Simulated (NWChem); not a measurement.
**Property calculation, with input and output: SnH$_{2}$Cl (part 1 of 3)**

SnH$_{2}$Cl, multiplicity 2, SMILES [Cl][SnH2], computed with MPWB1K/LANL2DZ, UKS, dispersion D3(0), core potentials LANL2DZ (NWChem 7.3.0).

The run did not end well. The geometry comes from this level: PBE0-D4/def2-TZVP.

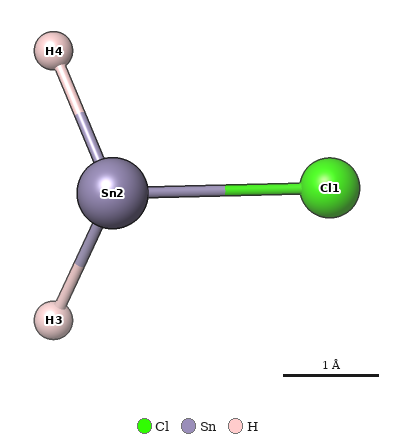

Figure 1. The structure as given in the input (ball-and-stick view, seen on its broad side; atoms are numbered from 1 in the order of the input). Sticks mark near contacts. Bond lengths as drawn: Cl–Sn 2.34 Å and H–Sn 1.72 Å.

The input
```
start test
title "ClH2Sn MPWB1K"
memory total 2200 mb

geometry units angstrom noautosym nocenter noautoz
 Cl   -1.882600    0.398400   -0.585000
 Sn    0.380000   -0.179600   -0.397100
 H     0.412500   -1.500000    0.709600
 H     1.145500    1.221000    0.252100
end

basis "ao basis" spherical bse
 * library LANL2DZ
end

ecp bse
 Cl library LANL2DZ
 Sn library LANL2DZ
end

basis "cd basis" spherical
 * library "weigend coulomb fitting"
end

dft
 xc mpwb1k
 mult 2
 disp vdw 3
 grid medium
 convergence energy 1e-06
 direct
 iterations 200
 print medium
end

property
 octupole
 efieldgrad
 quadrupole
end

task dft property
```

Run on 1 thread of INTEL XEON PLATINUM @ 2.30GHz (Emerald Rapids), 24 GiB of memory available, shared host.

Run as:
```bash
nwchem test.nw > test.out
```

The program's output
```
Northwest Computational Chemistry Package (NWChem) 7.3.0
             --------------------------------------------------------

           Job information
           ---------------

    nwchem branch   = 7.3.0
    use scalapack   = T
    input           = test.nw
    prefix          = test.
    data base       = ./test.db
    status          = startup
    nproc           =        1

           Memory information
           ------------------

    heap     =     72089596 doubles =      550.0 Mbytes
    stack    =     72089601 doubles =      550.0 Mbytes
    global   =    144179200 doubles =     1100.0 Mbytes (distinct from heap & stack)
    total    =    288358397 doubles =     2200.0 Mbytes
    verify   = yes
    hardfail = no

           Directory information
           ---------------------

  0 permanent = .
  0 scratch   = .

                                NWChem Input Module
                                -------------------

                                   ClH2Sn MPWB1K
                                   -------------

 Scaling coordinates for geometry "geometry" by  1.889725989
 (inverse scale =  0.529177249)

                             Geometry "geometry" -> ""
                             -------------------------

 Output coordinates in angstroms (scale by  1.889725989 to convert to a.u.)

  No.       Tag          Charge          X              Y              Z
 ---- ---------------- ---------- -------------- -------------- --------------
    1 Cl                  17.0000    -1.88260000     0.39840000    -0.58500000
    2 Sn                  50.0000     0.38000000    -0.17960000    -0.39710000
    3 H                    1.0000     0.41250000    -1.50000000     0.70960000
    4 H                    1.0000     1.14550000     1.22100000     0.25210000

      Atomic Mass
      -----------

      Cl                34.968850
      Sn               117.901800
      H                  1.007825

 Effective nuclear repulsion energy (a.u.)     228.4275650301

            Nuclear Dipole moment (a.u.)
            ----------------------------
        X                 Y               Z
 ---------------- ---------------- ----------------
   -21.6301816105    -4.6982367528   -54.4964849765

            XYZ format geometry
            -------------------
     4
 geometry
 Cl                   -1.88260000     0.39840000    -0.58500000
 Sn                    0.38000000    -0.17960000    -0.39710000
 H                     0.41250000    -1.50000000     0.70960000
 H                     1.14550000     1.22100000     0.25210000

 ==============================================================================
                                internuclear distances
 ------------------------------------------------------------------------------
       center one      |      center two      | atomic units |  angstroms
 ------------------------------------------------------------------------------
    2 Sn               |   1 Cl               |     4.42727  |     2.34281
    3 H                |   2 Sn               |     3.25631  |     1.72316
    4 H                |   2 Sn               |     3.25622  |     1.72312
 ------------------------------------------------------------------------------
                         number of included internuclear distances:          3
 ==============================================================================

 ==============================================================================
                                 internuclear angles
 ------------------------------------------------------------------------------
        center 1       |       center 2       |       center 3       |  degrees
 ------------------------------------------------------------------------------
    1 Cl               |   2 Sn               |   3 H                |   105.00
    1 Cl               |   2 Sn               |   4 H                |   104.99
    3 H                |   2 Sn               |   4 H                |   111.87
 ------------------------------------------------------------------------------
                            number of included internuclear angles:          3
 ==============================================================================

 Summary of "ao basis" -> "" (spherical)
 ------------------------------------------------------------------------------
       Tag                 Description            Shells   Functions and Types
 ---------------- ------------------------------  ------  ---------------------
 *                          LANL2DZ                   on all atoms

                 ECP       "ecp basis" -> "" (cartesian)
                -----
  [basis functions not shown]

 Summary of "cd basis" -> "" (spherical)
 ------------------------------------------------------------------------------
       Tag                 Description            Shells   Functions and Types
 ---------------- ------------------------------  ------  ---------------------
 *                  weigend coulomb fitting           on all atoms

                              NWChem Property Module
                              ----------------------

                                   ClH2Sn MPWB1K

  itol2e modified to match energy
  convergence criterion.

                                 NWChem DFT Module
                                 -----------------

                                   ClH2Sn MPWB1K

                      Basis "ao basis" -> "ao basis" (spherical)
                      -----
  [basis functions not shown]

 Summary of "ao basis" -> "ao basis" (spherical)
 ------------------------------------------------------------------------------
       Tag                 Description            Shells   Functions and Types
 ---------------- ------------------------------  ------  ---------------------
 Cl                         LANL2DZ                  4        8   2s2p
 Sn                         LANL2DZ                  4        8   2s2p
 H                          LANL2DZ                  2        2   2s

                      Basis "cd basis" -> "cd basis" (spherical)
                      -----
  [basis functions not shown]

 Summary of "cd basis" -> "cd basis" (spherical)
 ------------------------------------------------------------------------------
       Tag                 Description            Shells   Functions and Types
 ---------------- ------------------------------  ------  ---------------------
 Cl                 weigend coulomb fitting         17       51   8s4p3d1f1g
 Sn                 weigend coulomb fitting         18       58   8s4p3d2f1g
 H                  weigend coulomb fitting          5       11   3s1p1d

 Summary of "ao basis" -> "ao basis" (spherical)
 ------------------------------------------------------------------------------
       Tag                 Description            Shells   Functions and Types
 ---------------- ------------------------------  ------  ---------------------
 Cl                         LANL2DZ                  4        8   2s2p
 Sn                         LANL2DZ                  4        8   2s2p
 H                          LANL2DZ                  2        2   2s

  Caching 1-el integrals
  itol2e modified to match energy
  convergence criterion.

            General Information
            -------------------
          SCF calculation type: DFT
          Wavefunction type:  spin polarized.
          No. of atoms     :     4
          No. of electrons :    13
           Alpha electrons :     7
            Beta electrons :     6
          Charge           :     0
          Spin multiplicity:     2
          Use of symmetry is: off; symmetry adaption is: off
          Maximum number of iterations: 200
          This is a Direct SCF calculation.
          AO basis - number of functions:    20
                     number of shells:    12
          A Charge density fitting basis will be used.
          CD basis - number of functions:   131
                     number of shells:    45
          Convergence on energy requested:  1.00D-07
          Convergence on density requested:  1.00D-05
          Convergence on gradient requested:  5.00D-04

              XC Information
              --------------
                       MPWB1K Method XC Functional
                     Hartree-Fock (Exact) Exchange  0.440
                        mPW91  Exchange Functional  0.560
                         B95 Correlation Potential  1.000

             Grid Information
             ----------------
          Grid used for XC integration:  fine
          Radial quadrature: Mura-Knowles
          Angular quadrature: Lebedev.
          Tag              B.-S. Rad. Rad. Pts. Rad. Cut. Ang. Pts.
          ---              ---------- --------- --------- ---------
          Cl                  1.00      123           9.0       770
          Sn                  1.45      141           8.0       974
          H                   0.35       60           9.0       590
          Grid pruning is: on
          Number of quadrature shells:   384
          Spatial weights used:  Erf1

          Convergence Information
          -----------------------
          Convergence aids based upon iterative change in
          total energy or number of iterations.
          Levelshifting, if invoked, occurs when the
          HOMO/LUMO gap drops below (HL_TOL):  1.00D-02
          DIIS, if invoked, will attempt to extrapolate
          using up to (NFOCK): 10 stored Fock matrices.

                    Damping( 0%)  Levelshifting(0.5)       DIIS
                  --------------- ------------------- ---------------
          dE  on:    start            ASAP                start
          dE off:    2 iters        200 iters           200 iters

      Screening Tolerance Information
      -------------------------------
          Density screening/tol_rho:  1.00D-11
          AO Gaussian exp screening on grid/accAOfunc:  16
          CD Gaussian exp screening on grid/accCDfunc:  20
          XC Gaussian exp screening on grid/accXCfunc:  20
          Schwarz screening/accCoul:  1.00D-08

      Dispersion Parameters
      ---------------------

             DFT-D3 Model
          s6 scale factor  :        1.000000000000
          s8 scale factor  :        1.061000000000
          sr6 scale factor :        1.671000000000
          sr8 scale factor :        1.000000000000
              vdW contrib  :       -0.000466852535

      Superposition of Atomic Density Guess
      -------------------------------------

 Sum of atomic energies:         -22.00397427

      Non-variational initial energy
      ------------------------------

 Total energy =     -18.710149
 1-e energy   =     -52.722190
 2-e energy   =      22.764237
 HOMO         =      -0.146284
 LUMO         =       0.034797

   Time after variat. SCF:      0.1

      3 Center 2 Electron Integral Information
      ----------------------------------------
          Maximum number of 3-center 2e- integrals is:           52400.
            This is reduced with Schwarz screening to:           35108.
            Incore requires a per proc buffer size of:           35109.
          Minimum dble words available (all nodes) is:       144166068
                   This is reduced (for later use) to:       143828441
                      proc 0 Suggested buffer size is:           35109
                         Max Suggested buffer size is:           35109
                              no. integral batches is:            1000

          Incore memory use for 3-center 2e- integrals is turned off.
   Time prior to 1st pass:      0.1

 Grid_pts file          = ./test.gridpts.0
 Record size in doubles =  12289        No. of grid_pts per rec  =   3070
 Max. records in memory =    135        Max. recs in file   = *********

           Memory utilization after 1st SCF pass:
           Heap Space remaining (MW):       36.86            36863332
          Stack Space remaining (MW):       72.09            72089212
```

Time and hardware: the NWChem run behind this (4 atoms in its input) lasted 3.3 s of wall time on one thread of Intel Xeon Platinum 8581C (Emerald Rapids). The machine was shared, so the time is rough.
